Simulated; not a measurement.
# Distances in amorphous Zn₀.₄₂Hg₀.₅₈Se₀.₃₉S₀.₆₁

Amorphous Zn₀.₄₂Hg₀.₅₈Se₀.₃₉S₀.₆₁ at 6.57 g/cm³. 66 atoms were melted at 2500 K with the Stillinger–Weber potential of Zhou and co-workers (2013) and cooled to 100 K at 25 K/ps. After that the atoms were relaxed with r²SCAN in the fixed cell. The density is an input, not a result. g(r) compares the number of pairs at each distance with that of a uniform spread of atoms; distances are smeared by 0.05 Å. Other pairs aren't drawn.

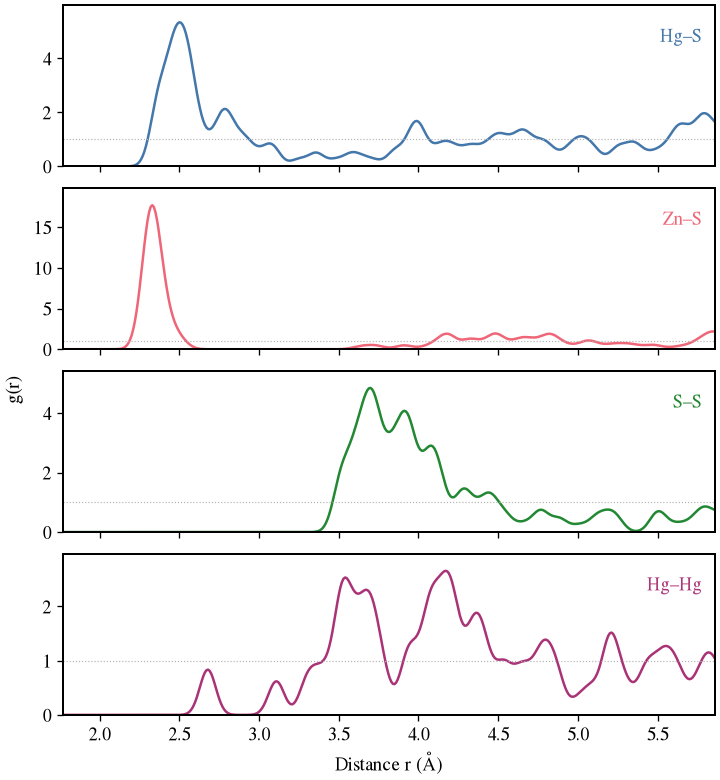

g(r) of Hg–S peaks at 2.5 Å. Counted to 3.2 Å, a Hg atom has 2.1 S neighbours on average. Its Se neighbours aren't counted here. The Zn–S bonds average 2.35 Å, with a spread of 0.06 Å, and no Zn–S pair lies between 2.52 and 3.63 Å, so neighbours can be counted without a choice of cutoff: 2.57 for each Zn atom on average. Its Se neighbours aren't counted here. Beyond 5.9 Å, half the width of the box, the cell's own copies would show.

Unless a measurement is named, the values are calculated.

Run time: 10 min on 4 threads of Intel Xeon Platinum 8488C (Sapphire Rapids), shared host (relaxation of atoms, r2SCAN, Zn14Hg19Se13S20, 66 atoms, k-mesh 1×1×1, cutoff 500 eV).
